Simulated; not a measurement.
BiB3: geometry relaxation

System: BiB3 (Fm-3m, 4 atoms in the cell).
Method: DFT PBE, scalar-relativistic, plane waves, PAW, no spin polarisation.

The structure was made by swapping elements on the sites of another compound; it need not be a known phase. It belongs to a series of runs on one base structure; here: BiF3 (D0_3) type (Fm-3m, No. 225). Figures and captions count atoms from 1; the log counts them from 0 in places.

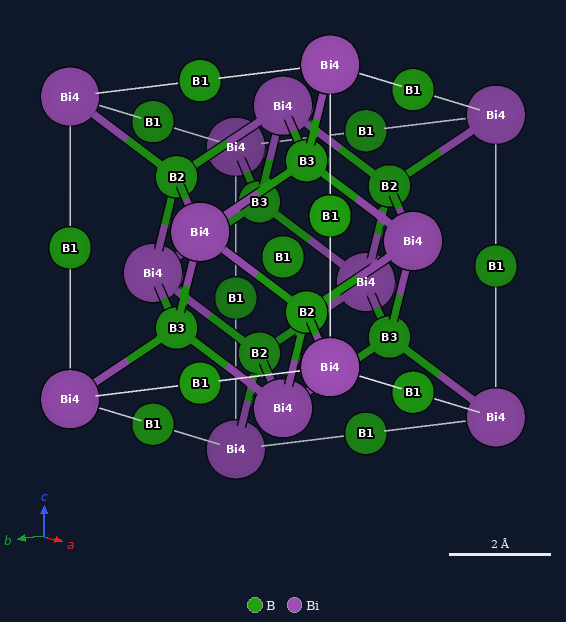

*The input geometry (ball-and-stick view of the cell 4 times as large as that of the calculation, set on its symmetry axes, seen at an oblique angle; atoms are numbered from 1 in the order of the input).*

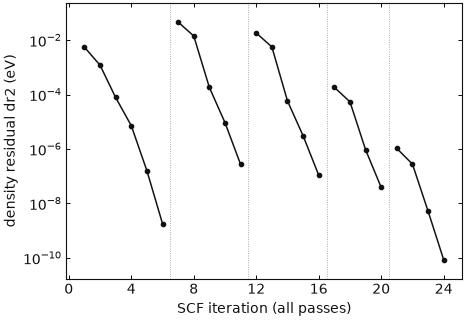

*Convergence of the self-consistent field: density residual dr2 against the SCF iteration. The dotted lines part the SCF passes of the relaxation: geometry steps, rejected trials and re-solves on a re-selected basis.*

The 5 passes take 4 to 6 iterations each, 24 in all.

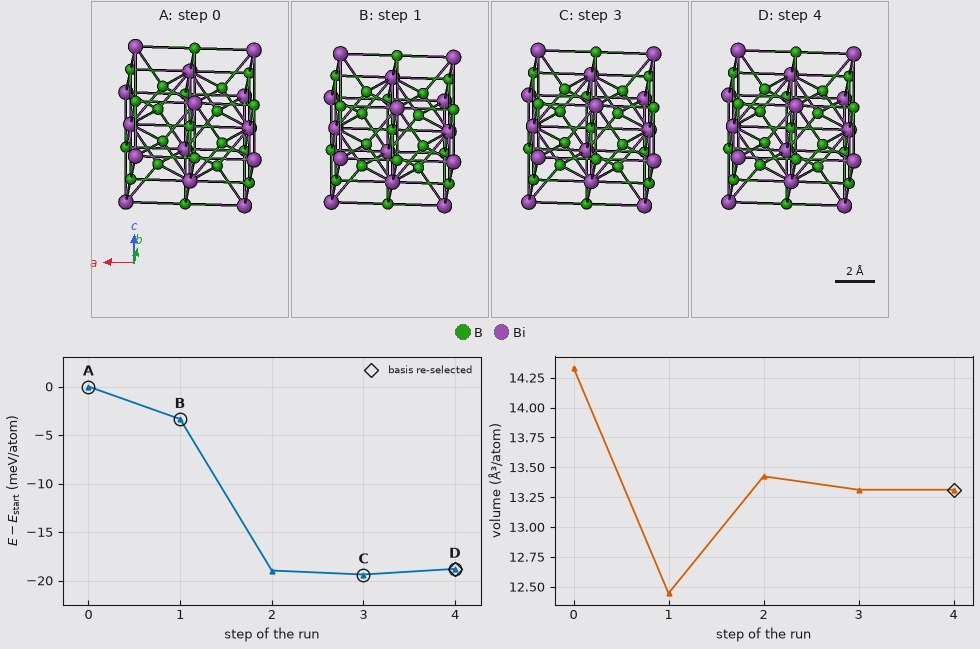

*Frames of the relaxation (ball-and-stick view of the cell 4 times as large as that of the calculation, set on its symmetry axes, seen at an oblique angle) above the curves, on which the letters mark them (the first geometry is step 0 here and step 1 in the log).*

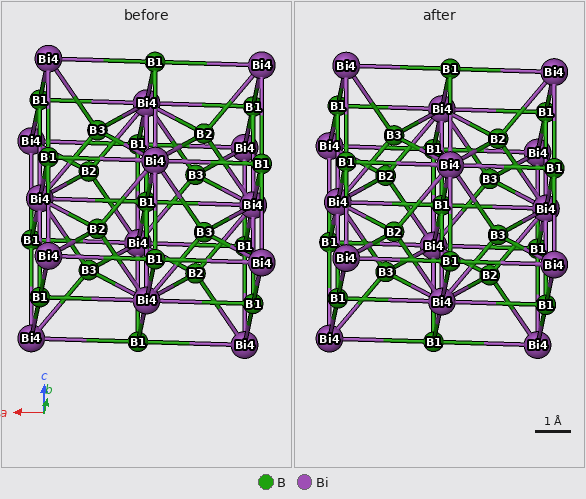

*Before (left) and after (right) the relaxation, at one scale (ball-and-stick view of the cell 4 times as large as that of the calculation, set on its symmetry axes, seen at an oblique angle).*

No atom moves by more than 0.005 Å relative to the cell. Cell: a = b = c 6.121 → 5.972 Å (−2.4 %). Volume −7.1 %. Among the contacts that change: B1–Bi4 3.061 → 2.986 Å, B2–Bi4 2.650 → 2.586 Å. The space group stays Fm-3m (No. 225). After 3 geometry steps the energy has fallen by 19.4 meV per atom. All forces vanish by symmetry, so only the cell relaxes. Pressure: −5.47 GPa at the start and −0.16 GPa at the end. A last SCF at the same geometry on a re-selected plane-wave basis shifts the energy by +0.6 meV per atom. (Atoms are counted from 1 in the order of the input.)

These pictures come from the run below.

Input
```yaml
crystal:
  lattice:
    - [0.0, 3.0605086391, 3.0605086391]
    - [3.0605086391, 0.0, 3.0605086391]
    - [3.0605086391, 3.0605086391, 0.0]
  atoms:
    - { symbol: B, position: [0.5, 0.5, 0.5] }
    - { symbol: B, position: [0.25, 0.25, 0.25] }
    - { symbol: B, position: [0.75, 0.75, 0.75] }
    - { symbol: Bi, position: [0.0, 0.0, 0.0] }
basis:
  ecutwfc: 420
kpoints:
  mp_grid: { grid: [6, 6, 6] }
hamiltonian:
  xc: pbe
scf:
  occupations: { method: gaussian, width: 0.1 }
  lower_state_search: "off"
output:
  forces: true
  stress: true
  eigenvalues: true
relax:
  adjacent_minimum: "off"
  f_tol: 0.04
  max_steps: 70
  cell: { stress_tol: 0.4 }
```

Run as:
```bash
dft run input.yaml --threads 1 --pin off --max-ram 2560MiB --backend cpu --events-out ev --progress --plain --runs-dir out
```

Output
```
Engine: dft, aarch64-unknown-linux-gnu
Pseudopotentials: kind: paw
Pseudopotential: B, paw, valence charge 3, recommended cutoff 420 eV (normal), B.paw
Pseudopotential: Bi, paw, valence charge 15, recommended cutoff 420 eV (normal), Bi.paw
Functional definition: PBE
  parameter kappa = 0.804
  parameter beta = 0.06672455060314922
  exchange = pbe_x(kappa = kappa, mu = beta*pi^2/3)
  correlation = pbe_c(beta = beta)
Crystal: 4 atoms, lattice volume = 57.334 Å³
Basis set: ecut = 420 eV, 1139 PW (Γ), exchange–correlation on 60×60×60 points (8 copies of the dense FFT grid, shifted against one another)
Bands: 16, of which v1, the nominal top of the filled ones, is band 12 counted from 1 (11 counted from 0)
Symmetry: 48 space group operations
Space group: Fm-3m (ITA 225), of the structure as read, at distance tolerance 3.9e-5 Å
k-points: 16 of 216
Non-local potential: B, projectors of the file, l = 0: 2, l = 1: 2, l = 2: 1
Non-local potential: Bi, projectors of the file, l = 0: 2, l = 1: 2, l = 2: 2, l = 3: 2
PAW form: soft (Blöchl's): semilocal exchange-correlation on the pseudo side does not see the compensation charge
PAW one-centre angular grid: B, 110 points (default); XC on 64 Gauss nodes
PAW one-centre angular grid: Bi, 590 points (default); XC on 64 Gauss nodes
Initial density: superposition of atomic densities (neutral atoms: chi_scale 0, normalization atom), corrected by the library's trained network
Initial wavefunctions: pseudopotential atomic-orbital guess
Functional: x = pbe(κ = 0.804, μ = 0.2195149727645171), c = pbe(β = 0.06672455060314922)
SCF iter   1: F=—  HF=-12854.953942 eV  |F-HF|=—  |Δ(HF+E_count)|=         —  Δρ=2.18e-3  dr2=5.56e-3  ethr=1.77e-3  ⟨swp⟩=6.3  Hψ=2822  notcnv=0  defer=5
automatic band count: the SCF goes on with 20 bands, as 16 were too few: the levels above may hold too much charge
preconditioner: auto → Kerker (q_TF=auto, 2.360 Å⁻¹)  [metal: Δε(μ)=0.054 eV  Ē_g=16.400 eV  σ=0.100 eV  W_gap=0.28  n_scr=14 (ndim 8)  ℏωp=24.0 eV  f_vac=0.000  D(μ)=3.91/eV (n_scr^D=50)]
SCF iter   2: F=—  HF=-12854.952340 eV  |F-HF|=—  |Δ(HF+E_count)|=   1.60e-3  Δρ=1.13e-3  dr2=1.21e-3  ethr=2.32e-5  ⟨swp⟩=2.4  Hψ=582  notcnv=0  defer=5
SCF iter   3: F=—  HF=-12854.952292 eV  |F-HF|=—  |Δ(HF+E_count)|=   4.76e-5  Δρ=3.55e-4  dr2=7.83e-5  ethr=5.03e-6  ⟨swp⟩=2.6  Hψ=405  notcnv=0  defer=5
SCF iter   4: F=—  HF=-12854.952235 eV  |F-HF|=—  |Δ(HF+E_count)|=   5.76e-5  Δρ=1.05e-4  dr2=7.23e-6  ethr=3.26e-7  ⟨swp⟩=1.9  Hψ=436  notcnv=0  defer=5
SCF iter   5: F=—  HF=-12854.952234 eV  |F-HF|=—  |Δ(HF+E_count)|=   8.83e-7  Δρ=1.88e-5  dr2=1.60e-7  ethr=3.01e-8  ⟨swp⟩=1.6  Hψ=353  notcnv=0  defer=5
SCF iter   6: F=-12854.952234 eV  HF=-12854.952234 eV  |F-HF|=2.91e-11  |Δ(HF+E_count)|=   4.46e-8  Δρ=1.96e-6  dr2=1.81e-9  ethr=4.17e-10  ⟨swp⟩=8.6  Hψ=1486  notcnv=0
SCF 1 converged in 6 iterations: F = -12854.952234 eV  dr2 = 1.81e-9
  greatest PAW one-centre occupation: 0.989 electrons in one spin orbital (limit 2), on the Bi atom at site 3 (counted from 0), in its partial waves of l = 2
relax step   1: F+E_penalty+E_count = -12854.95223392 eV  Δ(F+E_penalty+E_count) = +0.000e0 eV  max|allowed force component| = 2.024e-18 eV/Å  Δτ_max = 0.0000 Å  P = -5.471 GPa  Ω = 57.334 Å³  (6 SCF iters, dr2 threshold 1.00e-7 eV, accepted)
Crystal: 4 atoms, lattice volume = 49.782 Å³
Basis set: ecut = 420 eV, 941 PW (Γ), exchange–correlation on 60×60×60 points (8 copies of the dense FFT grid, shifted against one another)
Bands: 20, of which v1, the nominal top of the filled ones, is band 12 counted from 1 (11 counted from 0)
Initial density: handed on by an earlier stage of this run
Initial wavefunctions: those handed on with the density
iter 1 solved again at ethr=1.90e-4 eV; its pass at ethr=3.10e-3 eV (dr2=4.55e-2 eV) is discarded
SCF iter   1: F=—  HF=-12854.983363 eV  |F-HF|=—  |Δ(HF+E_count)|=         —  Δρ=7.38e-3  dr2=4.62e-2  ethr=1.90e-4  ⟨swp⟩=1.4  Hψ=2033  notcnv=0
preconditioner: auto → Kerker (q_TF=auto, 2.416 Å⁻¹)  [metal: Δε(μ)=0.060 eV  Ē_g=17.018 eV  σ=0.100 eV  W_gap=0.33  n_scr=14 (ndim 8)  ℏωp=25.8 eV  f_vac=0.000  D(μ)=3.07/eV (n_scr^D=26)]
SCF iter   2: F=—  HF=-12854.970923 eV  |F-HF|=—  |Δ(HF+E_count)|=   1.24e-2  Δρ=4.04e-3  dr2=1.43e-2  ethr=1.90e-4  ⟨swp⟩=1.1  Hψ=329  notcnv=0
SCF iter   3: F=—  HF=-12854.965713 eV  |F-HF|=—  |Δ(HF+E_count)|=   5.21e-3  Δρ=5.19e-4  dr2=1.83e-4  ethr=5.95e-5  ⟨swp⟩=2.0  Hψ=410  notcnv=0
SCF iter   4: F=—  HF=-12854.965636 eV  |F-HF|=—  |Δ(HF+E_count)|=   7.69e-5  Δρ=1.28e-4  dr2=9.34e-6  ethr=7.64e-7  ⟨swp⟩=2.4  Hψ=445  notcnv=0
SCF iter   5: F=-12854.965634 eV  HF=-12854.965634 eV  |F-HF|=7.91e-8  |Δ(HF+E_count)|=   2.47e-6  Δρ=2.62e-5  dr2=2.70e-7  ethr=1.67e-9  ⟨swp⟩=5.1  Hψ=1742  notcnv=0
SCF 2 converged in 5 iterations: F = -12854.965634 eV  dr2 = 2.70e-7
relax step   2: F+E_penalty+E_count = -12854.96563379 eV  Δ(F+E_penalty+E_count) = -1.340e-2 eV  max|allowed force component| = 1.041e-17 eV/Å  Δτ_max = 0.0000 Å  P = +6.791 GPa  Ω = 49.782 Å³  energy of the carried Pulay correction = +5.125e-3 eV  (5 SCF iters, dr2 threshold 4.00e-7 eV, accepted)
Crystal: 4 atoms, lattice volume = 53.700 Å³
Basis set: ecut = 420 eV, 1067 PW (Γ), exchange–correlation on 60×60×60 points (8 copies of the dense FFT grid, shifted against one another)
iter 1 solved again at ethr=7.07e-5 eV; its pass at ethr=3.10e-3 eV (dr2=1.70e-2 eV) is discarded
SCF iter   1: F=—  HF=-12855.034876 eV  |F-HF|=—  |Δ(HF+E_count)|=         —  Δρ=4.36e-3  dr2=1.84e-2  ethr=7.07e-5  ⟨swp⟩=1.6  Hψ=2034  notcnv=0
preconditioner: auto → Kerker (q_TF=auto, 2.386 Å⁻¹)  [metal: Δε(μ)=0.024 eV  Ē_g=16.825 eV  σ=0.100 eV  W_gap=0.13  n_scr=14 (ndim 8)  ℏωp=24.8 eV  f_vac=0.000  D(μ)=4.29/eV (n_scr^D=58)]
SCF iter   2: F=—  HF=-12855.030115 eV  |F-HF|=—  |Δ(HF+E_count)|=   4.76e-3  Δρ=2.40e-3  dr2=5.67e-3  ethr=7.07e-5  ⟨swp⟩=1.1  Hψ=329  notcnv=0
SCF iter   3: F=—  HF=-12855.028123 eV  |F-HF|=—  |Δ(HF+E_count)|=   1.99e-3  Δρ=2.93e-4  dr2=5.85e-5  ethr=2.36e-5  ⟨swp⟩=2.1  Hψ=408  notcnv=0
SCF iter   4: F=—  HF=-12855.028116 eV  |F-HF|=—  |Δ(HF+E_count)|=   7.61e-6  Δρ=7.23e-5  dr2=3.07e-6  ethr=2.44e-7  ⟨swp⟩=2.3  Hψ=447  notcnv=0
SCF iter   5: F=-12855.028115 eV  HF=-12855.028115 eV  |F-HF|=3.88e-8  |Δ(HF+E_count)|=   6.54e-7  Δρ=1.50e-5  dr2=1.09e-7  ethr=1.67e-9  ⟨swp⟩=7.1  Hψ=1603  notcnv=0
SCF 3 converged in 5 iterations: F = -12855.028115 eV  dr2 = 1.09e-7
relax step   3: F+E_penalty+E_count = -12855.02811519 eV  Δ(F+E_penalty+E_count) = -6.248e-2 eV  max|allowed force component| = 2.226e-17 eV/Å  Δτ_max = 0.0000 Å  P = -0.816 GPa  Ω = 53.700 Å³  energy of the carried Pulay correction = +2.379e-3 eV  (5 SCF iters, dr2 threshold 4.00e-7 eV, accepted)
Crystal: 4 atoms, lattice volume = 53.250 Å³
Basis set: ecut = 420 eV, 1037 PW (Γ), exchange–correlation on 60×60×60 points (8 copies of the dense FFT grid, shifted against one another)
iter 1 solved again at ethr=5.29e-7 eV; its pass at ethr=3.10e-3 eV (dr2=1.27e-4 eV) is discarded
SCF iter   1: F=—  HF=-12855.029827 eV  |F-HF|=—  |Δ(HF+E_count)|=         —  Δρ=4.41e-4  dr2=1.85e-4  ethr=5.29e-7  ⟨swp⟩=2.7  Hψ=1941  notcnv=0
preconditioner: auto → Kerker (q_TF=auto, 2.389 Å⁻¹)  [metal: Δε(μ)=0.181 eV  Ē_g=16.843 eV  σ=0.100 eV  W_gap=0.50  n_scr=14 (ndim 8)  ℏωp=24.9 eV  f_vac=0.000  D(μ)=4.18/eV (n_scr^D=58)]
SCF iter   2: F=—  HF=-12855.029778 eV  |F-HF|=—  |Δ(HF+E_count)|=   4.95e-5  Δρ=2.37e-4  dr2=5.44e-5  ethr=5.29e-7  ⟨swp⟩=1.6  Hψ=357  notcnv=0
SCF iter   3: F=—  HF=-12855.029758 eV  |F-HF|=—  |Δ(HF+E_count)|=   1.94e-5  Δρ=3.41e-5  dr2=9.40e-7  ethr=2.27e-7  ⟨swp⟩=2.1  Hψ=402  notcnv=0
SCF iter   4: F=-12855.029758 eV  HF=-12855.029758 eV  |F-HF|=2.30e-8  |Δ(HF+E_count)|=   3.35e-7  Δρ=7.99e-6  dr2=3.86e-8  ethr=1.67e-9  ⟨swp⟩=6.0  Hψ=1465  notcnv=0
SCF 4 converged in 4 iterations: F = -12855.029758 eV  dr2 = 3.86e-8
relax step   4: F+E_penalty+E_count = -12855.02975784 eV  Δ(F+E_penalty+E_count) = -1.643e-3 eV  max|allowed force component| = 2.168e-17 eV/Å  Δτ_max = 0.0000 Å  P = -0.131 GPa  Ω = 53.250 Å³  energy of the carried Pulay correction = +2.684e-3 eV  (4 SCF iters, dr2 threshold 4.00e-7 eV, accepted)
Initial wavefunctions: pseudopotential atomic-orbital guess (no wavefunctions were taken with the density)
iter 1 solved again at ethr=1.25e-7 eV; its pass at ethr=3.10e-3 eV (dr2=3.01e-5 eV) is discarded
SCF iter   1: F=—  HF=-12855.027423 eV  |F-HF|=—  |Δ(HF+E_count)|=         —  Δρ=1.16e-4  dr2=1.05e-6  ethr=1.25e-7  ⟨swp⟩=3.5  Hψ=2462  notcnv=0
preconditioner: auto → Kerker (q_TF=auto, 2.389 Å⁻¹)  [metal: Δε(μ)=0.181 eV  Ē_g=16.852 eV  σ=0.100 eV  W_gap=0.50  n_scr=14 (ndim 8)  ℏωp=24.9 eV  f_vac=0.000  D(μ)=4.18/eV (n_scr^D=58)]
SCF iter   2: F=—  HF=-12855.027428 eV  |F-HF|=—  |Δ(HF+E_count)|=   5.19e-6  Δρ=6.12e-5  dr2=2.78e-7  ethr=4.37e-9  ⟨swp⟩=2.4  Hψ=504  notcnv=0
SCF iter   3: F=—  HF=-12855.027430 eV  |F-HF|=—  |Δ(HF+E_count)|=   1.23e-6  Δρ=5.88e-6  dr2=5.20e-9  ethr=1.16e-9  ⟨swp⟩=2.7  Hψ=503  notcnv=0
SCF iter   4: F=-12855.027430 eV  HF=-12855.027430 eV  |F-HF|=5.82e-11  |Δ(HF+E_count)|=   8.94e-9  Δρ=4.12e-7  dr2=8.46e-11  ethr=1.07e-11  ⟨swp⟩=6.1  Hψ=1328  notcnv=0
SCF 5 converged in 4 iterations: F = -12855.027430 eV  dr2 = 8.46e-11
relax step   5: F+E_penalty+E_count = -12855.02742971 eV  Δ(F+E_penalty+E_count) = +2.328e-3 eV  max|allowed force component| = 2.284e-17 eV/Å  Δτ_max = 0.0000 Å  P = -0.159 GPa  Ω = 53.250 Å³  stress off target by 1.59e-1 GPa  SCF on the basis re-selected at this cell (its energy is not comparable with the rows above)  (4 SCF iters)
basis re-selected at this cell: Δ(F+E_penalty+E_count) = +2.328e-3 eV, ΔP = -0.028 GPa vs the last step (what re-selecting the basis moved, of the pressure what is left beyond the Pulay correction that the steps carried, after the strain that the cell walked since its last selection, with what the two solves' SCF thresholds leave and, on support functions, any second-order correction that the steps lacked; it is no measure of the basis error at this ecutwfc). This SCF's stress stands 1.59e-1 GPa from its target on what of the cell is left free (relax.cell.stress_tol is 4.00e-1 GPa) and its largest allowed force component is 2.28e-17 eV/Å (relax.f_tol is 4.00e-2 eV/Å): within both
SCF converged after 4 iterations
Free energy (F): -12855.027430 eV
Harris-Foulkes:  -12855.027430 eV  (|F-HF|=5.82e-11)
Internal energy: -12855.006517 eV  (E = F + TS)
E sigma→0 (E₀):  -12855.016973 eV
Entropy (-TS):   -0.020913 eV (-5.228 meV/atom)
Fermi energy:    11.349093 eV
--- Per-component energies (eV) ---
  E_band       = -39.235436
  E_kinetic    = 419.026234
  E_local      = -1473.647689  (includes V_loc(G=0)·N_el)
  E_nonlocal   = 606.067260
  E_hartree    = 476.691335
  E_xc         = -240.067391
  E_vxc        = -248.939171  (∫ρ·V_xc dr)
  E_paw        = -10899.456497  (= ΣΔE_a)
  E_vpaw       = -295.124615  (= ΣTr[D̂ρ^β])
  E_aug_tail   = -0.000423  (compensation charges beyond the density's cutoff)
  E_ewald      = -1743.619348
  E_smearing   = -0.020913  (= −TS)
  E_closure    = 0.000000  (closes the sum)
  Σ components = -12855.027430   (vs F -12855.027430, Δ=0.00e0)
--- Forces (eV/Å), atoms counted from 1 ---
  atom   1  B      0.00000000    -0.00000000     0.00000000
  atom   2  B      0.00000000     0.00000000    -0.00000000
  atom   3  B      0.00000000    -0.00000000     0.00000000
  atom   4  Bi    -0.00000000     0.00000000     0.00000000
  max |Σ_I F_I| component: 1.16e-18 eV/Å
--- Stress (GPa, compression-positive) ---
       -0.158836      -0.000000      -0.000000
       -0.000000      -0.158836       0.000000
       -0.000000      -0.000000      -0.158836
  P = ⅓ Tr σ = -0.1588 GPa (-1.588 kbar)
--- Band table (eV; the first three rows and the last of 16) ---
  k-point 0: bands = ["-11.9162", "-11.9162", "-11.9162", "-11.8569", "-11.8569", "-3.4052", "7.3911", "8.1312", "9.7487", "9.7487", "9.7487", "10.0041", "10.0041", "10.0041", "11.0207", "11.0207", "11.0207", "11.9957", "18.7948", "18.7948"]
  k-point 1: bands = ["-11.9158", "-11.9111", "-11.9111", "-11.8571", "-11.8571", "-3.0927", "5.4671", "7.4895", "8.7960", "8.7960", "9.5894", "9.8269", "10.4815", "10.4815", "11.5252", "11.5252", "13.2414", "13.9814", "19.3023", "19.4121"]
  k-point 2: bands = ["-11.9151", "-11.9035", "-11.9035", "-11.8550", "-11.8550", "-2.2115", "2.6859", "7.2100", "8.3098", "8.3098", "8.5176", "9.5366", "9.5366", "11.4124", "13.6253", "13.6253", "15.6351", "15.8409", "18.4380", "18.4380"]
  k-point 15: bands = ["-11.9220", "-11.8904", "-11.8742", "-11.8734", "-11.8485", "-0.5126", "2.3735", "3.6472", "3.7029", "8.3178", "8.6263", "11.7717", "11.9358", "14.2642", "14.6866", "15.3801", "15.6801", "16.8259", "18.7315", "18.8516"]
--- Relaxed structure (4 steps of the walk, 4 accepted, 1 SCFs on fresh bases) ---
  F+E_penalty+E_count = -12855.02742971 eV   max|allowed force component| = 2.284e-17 eV/Å   (the final SCF, on the basis selected at the relaxed cell)
  cell:  # Å, volume = 53.2501 Å³
    - [2.0381488131582358e-34, 2.9860486757633713, 2.9860486757633713]
    - [2.9860486757633713, 7.388289447698604e-34, 2.9860486757633713]
    - [2.9860486757633713, 2.9860486757633713, 7.388289447698605e-34]
  atoms:
    - { symbol: B, position: [0.5, 0.5, 0.5] }
    - { symbol: B, position: [0.25, 0.25, 0.25] }
    - { symbol: B, position: [0.75, 0.75, 0.75] }
    - { symbol: Bi, position: [-1.884575287371451e-36, 7.66120823344481e-36, 5.25171727499843e-36] }
```

Trajectory as extended XYZ (Å, eV, eV/Å), 5 frames, from step=1 to step=5
```
4
Lattice="0.0000 3.0605 3.0605 3.0605 0.0000 3.0605 3.0605 3.0605 0.0000" Properties=species:S:1:pos:R:3:forces:R:3 step=1 energy=-12854.95223 pressure_GPa=-5.47
B     3.0605    3.0605    3.0605    0.0000   0.0000   0.0000
B     1.5303    1.5303    1.5303    0.0000   0.0000   0.0000
B     4.5908    4.5908    4.5908    0.0000   0.0000   0.0000
Bi    0.0000    0.0000    0.0000    0.0000   0.0000   0.0000
4
Lattice="0.0000 2.9198 2.9198 2.9198 0.0000 2.9198 2.9198 2.9198 0.0000" Properties=species:S:1:pos:R:3:forces:R:3 step=2 energy=-12854.96563 pressure_GPa=6.79
B     2.9198    2.9198    2.9198    0.0000   0.0000   0.0000
B     1.4599    1.4599    1.4599    0.0000   0.0000   0.0000
B     4.3797    4.3797    4.3797    0.0000   0.0000   0.0000
Bi    0.0000    0.0000    0.0000    0.0000   0.0000   0.0000
4
Lattice="0.0000 2.9944 2.9944 2.9944 0.0000 2.9944 2.9944 2.9944 0.0000" Properties=species:S:1:pos:R:3:forces:R:3 step=3 energy=-12855.02811 pressure_GPa=-0.82
B     2.9944    2.9944    2.9944    0.0000   0.0000   0.0000
B     1.4972    1.4972    1.4972    0.0000   0.0000   0.0000
B     4.4916    4.4916    4.4916    0.0000   0.0000   0.0000
Bi    0.0000    0.0000    0.0000    0.0000   0.0000   0.0000
4
Lattice="0.0000 2.9860 2.9860 2.9860 0.0000 2.9860 2.9860 2.9860 0.0000" Properties=species:S:1:pos:R:3:forces:R:3 step=4 energy=-12855.02976 pressure_GPa=-0.13
B     2.9860    2.9860    2.9860    0.0000   0.0000   0.0000
B     1.4930    1.4930    1.4930    0.0000   0.0000   0.0000
B     4.4791    4.4791    4.4791    0.0000   0.0000   0.0000
Bi    0.0000    0.0000    0.0000    0.0000   0.0000   0.0000
4
Lattice="0.0000 2.9860 2.9860 2.9860 0.0000 2.9860 2.9860 2.9860 0.0000" Properties=species:S:1:pos:R:3:forces:R:3 step=5 energy=-12855.02743 pressure_GPa=-0.16
B     2.9860    2.9860    2.9860    0.0000   0.0000   0.0000
B     1.4930    1.4930    1.4930    0.0000   0.0000   0.0000
B     4.4791    4.4791    4.4791    0.0000   0.0000   0.0000
Bi    0.0000    0.0000    0.0000    0.0000   0.0000   0.0000
```

Key numbers

```csv
quantity,value
outcome,converged
space group (tolerance 0.01 Å),Fm-3m (225)
electrons treated,24
free energy,−12855.0274 eV
Fermi energy,11.349 eV
gap on the k-point mesh,none (metallic)
pressure,−0.16 GPa
final volume,53.25 Å³
largest force (length of the vector) at the end,under 0.001 eV/Å
final cell,"a = 4.223 Å, b = 4.223 Å, c = 4.223 Å, α = 60.00°, β = 60.00°, γ = 60.00°"
hardware,"1 thread of Arm Neoverse V1, 24 GiB of memory available, shared host"
wall time,6.3 s
peak memory,0.31 GiB
```

Remarks

Spin–orbit coupling is left out, which matters for Bi.
